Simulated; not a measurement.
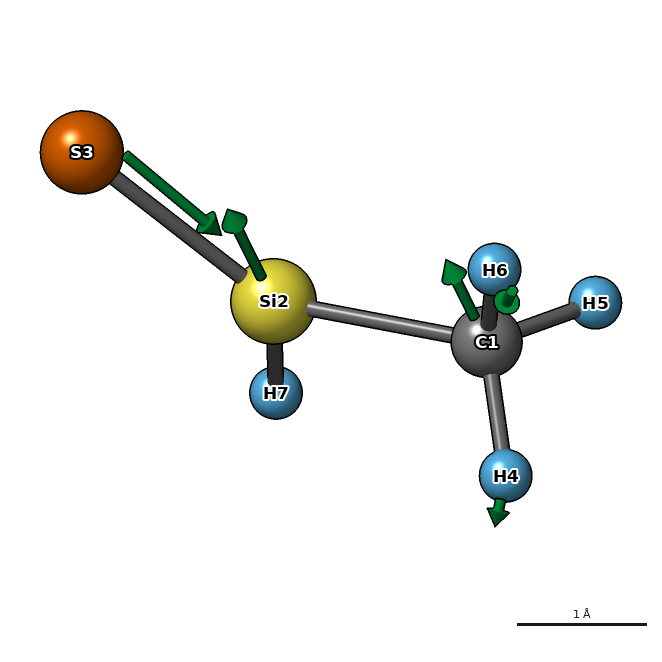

Arrows show the forces on the atoms, 0.5 Å of arrow for 1 eV/Å; forces under a tenth of the largest aren't drawn. Level of theory: ωB97M-V/def2-TZVPP.

On which atom is the force largest, and how large is it?

On S3: 2.13 eV/Å.

Along which bond is the force strongest?

Si2–S3, now 2.015 Å: the forces pull its atoms together, so a first step downhill shortens it.

List the force components in the frame of the picture (x right, y up, z towards the viewer), in eV/Å.

```tsv
atom	Fx	Fy	Fz
C1	−0.45	0.92	0.67
Si2	−0.53	1.07	1.22
S3	1.51	−1.26	−0.81
H4	−0.09	−0.44	−0.08
H5	−0.09	0.03	−0.13
H6	−0.16	−0.32	−0.78
H7	−0.18	0.01	−0.07
```

Cost: the wB97M-V/def2-TZVPP run behind this (7 atoms in its input) needed 4.4 s (wall time) on 4 threads (processor not recorded). The program was a development build.
